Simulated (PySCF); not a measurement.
# Run report: C₃H₉GaO, NMR shielding calculation

The run: NMR shielding calculation of C₃H₉GaO, SMILES CC(C)[O][GaH2]. Method and program: GIAO KT3/pcSseg-1 NMR shielding, non-relativistic, gas phase (PySCF 2.14.0).

The geometry comes from this level: GFN2-xTB. It belongs to a series of runs on one base structure; here: KT3/pcSseg-1; aux def2-universal-jkfit. Figures and captions count atoms from 1; the log counts them from 0 in places.

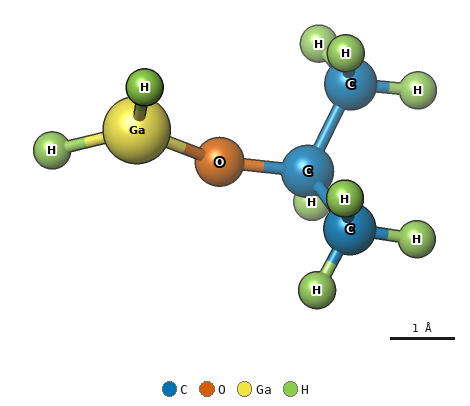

**Figure 1.** The structure (ball-and-stick view, seen at a tilt). Sticks mark near contacts.

Input file:
```
{"job": {"kind": "nmr", "xc": "KT3", "basis": "pcSseg-1", "pop": false, "scf": {"aux": "def2-universal-jkfit"}}, "charge": 0, "multiplicity": 1}
C     -0.926714     0.085489     1.289969
C     -0.445840    -0.593629     0.010549
C     -1.021953     0.094947    -1.223736
O      0.964789    -0.587532    -0.041180
Ga     2.473803     0.204287    -0.088221
H     -0.488221    -0.408330     2.155276
H     -0.606991     1.127710     1.285712
H     -2.010201     0.039237     1.363703
H     -0.762634    -1.646626     0.018588
H     -0.648779    -0.390548    -2.123428
H     -2.107788     0.044981    -1.216780
H     -0.705897     1.138124    -1.234691
H      2.698440     1.745424    -0.100605
H      3.587309    -0.854006    -0.117321
```

The first line tells a small driver script what to run in PySCF; the rest is the geometry in Å.

Hardware: 1 CPU thread, shared host.

Launched with:
```bash
OMP_NUM_THREADS=1 python <driver script> task.json out
```

What the program printed:
```
final grid: 106472 points
cycle   1  E = -2129.9101978295  dE = -1.671e-01  |g| = 1.145e+00  |ddm| = 3.278e+00
cycle   2  E = -2127.6055532262  dE =  2.305e+00  |g| = 3.085e+00  |ddm| = 4.270e+00
cycle   3  E = -2130.0618593218  dE = -2.456e+00  |g| = 5.607e-01  |ddm| = 4.054e+00
cycle   4  E = -2130.1279238772  dE = -6.606e-02  |g| = 2.104e-01  |ddm| = 6.297e-01
cycle   5  E = -2130.1346697402  dE = -6.746e-03  |g| = 4.883e-02  |ddm| = 1.911e-01
cycle   6  E = -2130.1351259597  dE = -4.562e-04  |g| = 2.258e-02  |ddm| = 5.721e-02
cycle   7  E = -2130.1352254635  dE = -9.950e-05  |g| = 4.118e-03  |ddm| = 1.570e-02
cycle   8  E = -2130.1352295649  dE = -4.101e-06  |g| = 8.621e-04  |ddm| = 4.738e-03
cycle   9  E = -2130.1352297813  dE = -2.164e-07  |g| = 2.974e-04  |ddm| = 1.417e-03
cycle  10  E = -2130.1352298002  dE = -1.885e-08  |g| = 9.120e-05  |ddm| = 3.174e-04
cycle  11  E = -2130.1352298024  dE = -2.209e-09  |g| = 1.416e-05  |ddm| = 1.326e-04
cycle  12  E = -2130.1352298025  dE = -6.730e-11  |g| = 1.673e-06  |ddm| = 2.247e-05
converged SCF energy = -2130.1352298025

GIAO shielding tensors (ppm)
atom      isotropic    diamagn.    paramagn.     s11        s22        s33       span
  0 C      153.764     249.354     -95.590    132.613    145.406    183.273     50.660
  1 C      108.166     242.252    -134.086     79.974     94.387    150.137     70.163
  2 C      153.951     249.319     -95.367    133.017    145.540    183.297     50.280
  3 O      141.496     402.330    -260.834     20.817     95.612    308.058    287.240
  4 Ga    1389.877    2644.492   -1254.615   1279.934   1300.868   1588.829    308.895
  5 H       30.175      30.495      -0.319     26.999     28.090     35.437      8.438
  6 H       30.610      31.885      -1.275     28.587     29.624     33.620      5.033
  7 H       30.475      30.154       0.321     26.490     28.306     36.630     10.140
  8 H       26.811      30.190      -3.379     23.576     25.966     30.891      7.315
  9 H       30.184      30.476      -0.292     26.998     28.093     35.460      8.462
 10 H       30.479      30.140       0.339     26.499     28.312     36.626     10.126
 11 H       30.603      31.864      -1.262     28.566     29.611     33.631      5.065
 12 H       25.860      28.639      -2.779     20.202     20.459     36.918     16.717
 13 H       26.660      28.769      -2.109     20.553     21.075     38.352     17.799
```

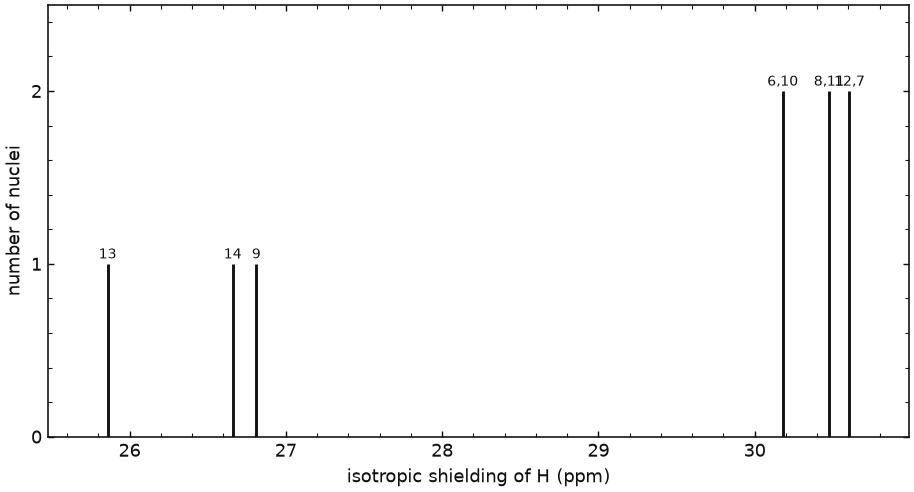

**Figure 2.** Isotropic shieldings of the hydrogen nuclei in this fixed geometry, labelled by atom number; shielding grows to the right, so chemical shift grows to the left. The least shielded is H13 (25.9 ppm), the most shielded H7 (30.6 ppm).

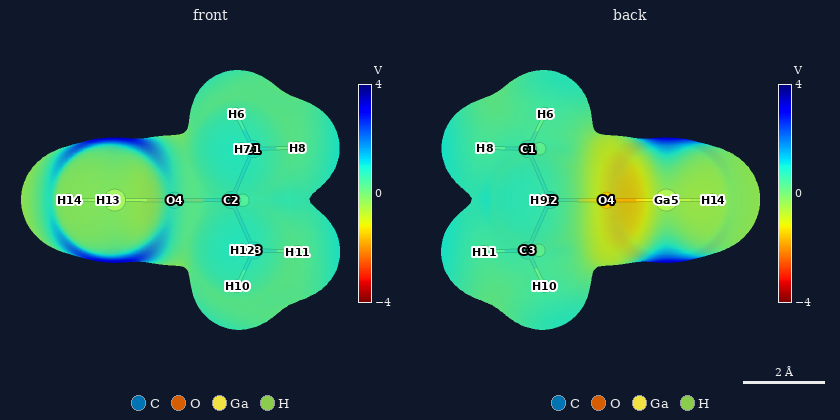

**Figure 3.** The molecular electrostatic potential painted on the density surface at 0.004 e/bohr³, seen at a tilt and from behind; red is negative and blue positive. A positive charge is drawn to the negative regions and a negative charge to the positive ones. Its dipole moment is 1.12 D.

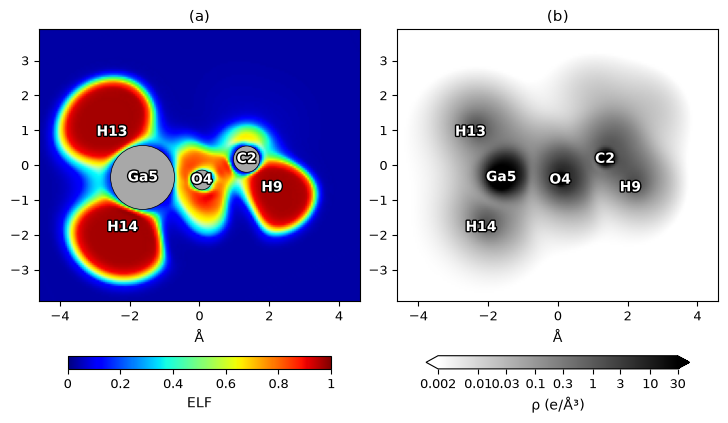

**Figure 4.** (a) ELF; (b) total electron density on the plane of atoms O4, Ga5 and H13. Grey discs, where drawn, cover atomic cores. C–O (1.41 Å): ρ is about 2 e/Å³ halfway, with its minimum of 1.7 e/Å³ about 0.5 Å from C; the ELF peaks at about 0.85 between the atoms, which marks a shared but strongly polarised pair. C–H (1.10 Å): ρ is about 2 e/Å³ halfway; the ELF climbs to about 1 towards the hydrogen, as it does in any bond to H; a covalent bond by its length. Ga–H (1.54 Å): ρ is about 1.1 e/Å³ halfway, with its minimum of 0.83 e/Å³ about 0.9 Å from Ga; the ELF climbs to about 1 towards the hydrogen.

Results in brief:

| quantity | value |
| --- | --- |
| outcome | converged |
| total energy | −2130.135230 hartree |
| HOMO | −6.18 eV |
| LUMO | −1.65 eV |
| dipole moment | 1.12 D |
| isotropic shielding, C | 108.2 to 154.0 ppm |
| isotropic shielding, O | 141.5 ppm |
| isotropic shielding, Ga | 1389.9 ppm |
| isotropic shielding, H | 25.9 to 30.6 ppm |
| wall time | 28 s |
| peak memory | 0.62 GiB |

Settings chosen away from the usual ones: KT3/pcSseg-1; aux def2-universal-jkfit. Spin–orbit coupling is left out, which matters for the heavy atoms.

Hardware used: one thread of Arm Neoverse V1. The machine was shared with other jobs.
